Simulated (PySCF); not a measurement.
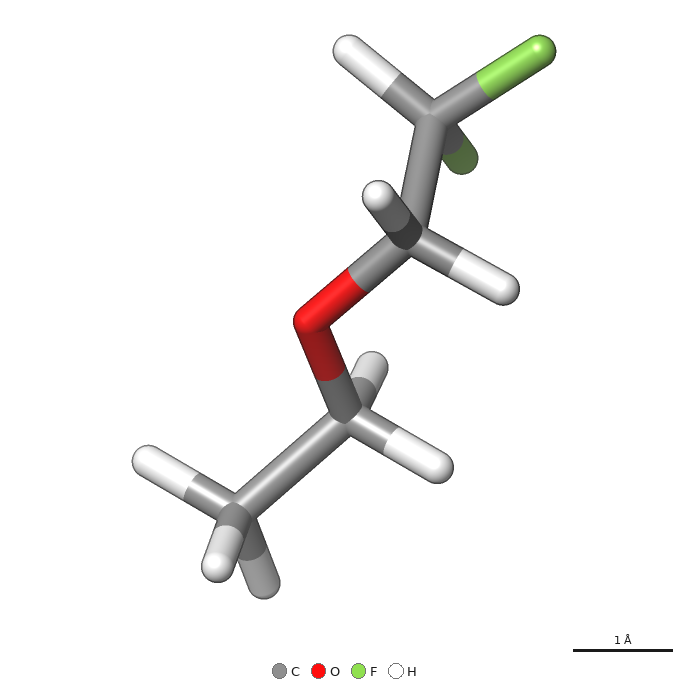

The picture shows a molecular structure as a stick model. Every bond is drawn as one stick, whatever its order.

Geometry: an image of a reaction path computed with GFN2-xTB, not a minimum.

What does the picture show?

It has 15 atoms: 4 carbon, 8 hydrogen, 2 fluorine and 1 oxygen (C4H8F2O). Its SMILES string is `CCOCC(F)F`. It has no ring. Among its groups: ether, C–F bond. Coordination: 4 C tetrahedral; 1 O bent.

Cost: the PBE0/pcSseg-1 NMR shielding run behind this (15 atoms in its input) took 7.9 s of wall time on one thread of AMD EPYC 9R45, with a peak memory of 0.82 GiB. The host was shared with other jobs.
